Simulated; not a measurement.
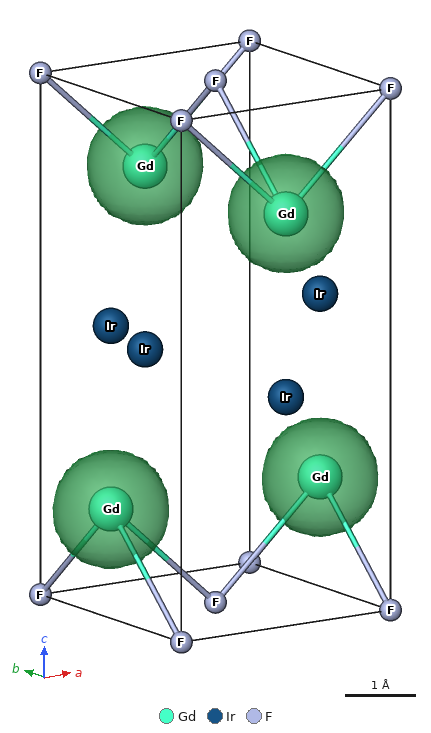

The picture shows: GdIrF. Isosurfaces of the spin density (up minus down) at +0.3 (green) and −0.3 e/Å³ (red), seen at an oblique angle. Sticks mark near contacts.

Space group P4/nmm; a structure generated by program, which may or may not match a known phase; spin-polarised.

Theory: DFT PBE, scalar-relativistic, plane waves, PAW.

Where is the spin, and how is it ordered?

The largest spin moments sit on Gd: +6.8 μB (×2) in one cell of 6 atoms, with smaller moments on other sites: Ir (up to +0.11 μB): parallel moments (a ferromagnetic arrangement) in this solution. The cell of the calculation (6 atoms) carries 14.4 μB of net spin moment. Only one sign reaches the isovalue.

Run time: the PBE cell relaxation behind this (6 atoms in its input) took 14 min (wall time) on one thread of Arm Neoverse N1, with a peak memory of 0.92 GiB. The host was shared, and the program was a development build.
